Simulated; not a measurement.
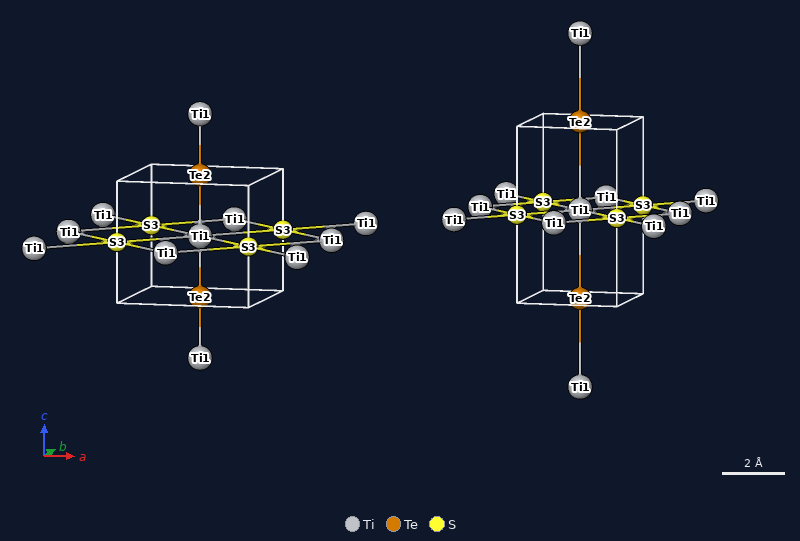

Two geometries of a crystal of TiTeS (a generated structure, set up in P4/mmm) (coarse preliminary run), drawn at one scale. One is the start of a relaxation, the other its converged end. Style: ball-and-stick. Shown: the cell of the calculation, slightly off an axis.

Theory: DFT PBE, scalar-relativistic, plane waves, PAW. (plane-wave cutoff 420 eV; k-point mesh 4 × 4 × 4; occupations gaussian; smearing width 0.1 eV; collinear spin; cell and atoms relaxed; force threshold 0.04 eV/Å; at most 70 steps)

**Which geometry has the lower energy?**

The right one is the relaxed one. No atom moves by more than 0.005 Å relative to the cell. Cell: a = b 4.432 → 3.367 Å (−24.0 %), c 4.013 → 5.814 Å (+44.9 %). Volume −16.4 %. Some distances before and after: Te2–Te2 4.432 → 3.367 Å, Ti1–Te2 2.006 → 2.907 Å, Ti1–S3 3.134 → 2.381 Å. The space group stays P4/mmm (No. 123). The energy falls by 10.087 eV per cell of the calculation in 14 accepted moves (16 points after the start). All forces vanish by symmetry, so only the cell relaxes. Pressure: 34.51 GPa at the start and −0.01 GPa at the end. The SCF was repeated twice at an unchanged geometry on a basis and grid sized afresh for the cell, which shifted the energy by 0.265 eV per cell of the calculation at most. The program noted that the starting moments weren't kept. The run may lie on a higher electronic state than the lowest, so the end point isn't shown to be the ground-state structure. Cost: 80 s on 1 thread of Intel(R) Xeon(R) Platinum 8375C CPU @ 2.90GHz (Ice Lake), with other jobs on the host, peak memory 0.43 GiB.

Limits of the set-up: the k-point mesh is coarse for a cell with partly filled bands.
